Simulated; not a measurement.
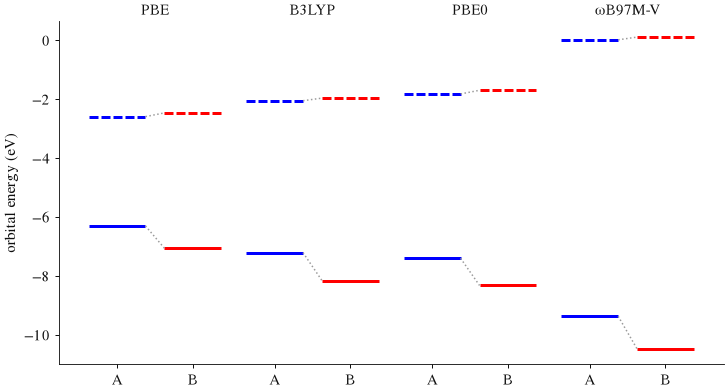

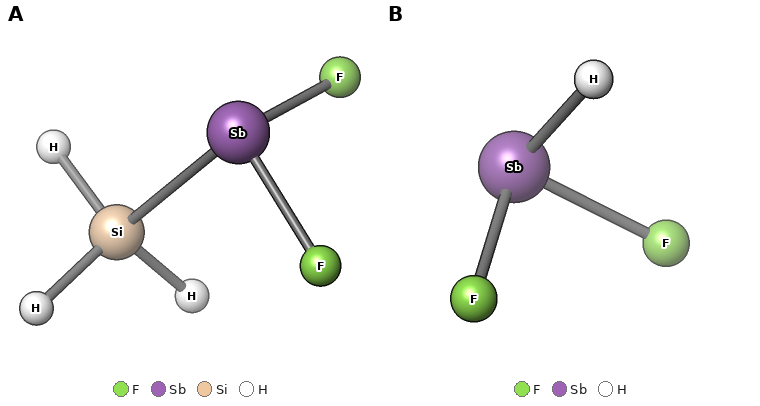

One change: A, SiSbH₃F₂ (SMILES [F][Sb]([F])[SiH3]), becomes B, SbHF₂ (SMILES [F][SbH][F]). SiH₃ on Sb is replaced by H. HOMO (solid) and LUMO (dashed) computed in def2-TZVPP at PBE0-D4/def2-TZVP geometries, both minima by their frequencies, gas phase. Empty levels above zero depend strongly on the basis.

Question: What does the change do to HOMO and LUMO?

Answer: PBE: the HOMO falls by 0.76 eV, the LUMO rises by 0.13 eV, and the separation goes from 3.71 to 4.59 eV. B3LYP: the HOMO falls by 0.95 eV, the LUMO rises by 0.09 eV, and the separation goes from 5.16 to 6.19 eV. PBE0: the HOMO falls by 0.92 eV, the LUMO rises by 0.12 eV, and the separation goes from 5.58 to 6.62 eV. ωB97M-V: the HOMO falls by 1.11 eV, the LUMO rises by 0.09 eV, and the separation goes from 9.38 to 10.58 eV.

Question: Do the functionals agree on the effect?

Answer: They agree on the direction for both levels; the HOMO shift lies between −1.11 and −0.76 eV and the LUMO shift between 0.09 and 0.13 eV, while the separations themselves differ by up to 6.0 eV between functionals.

Note: core potentials past krypton; spin-orbit coupling is left out, and with Sb it can shift these values.
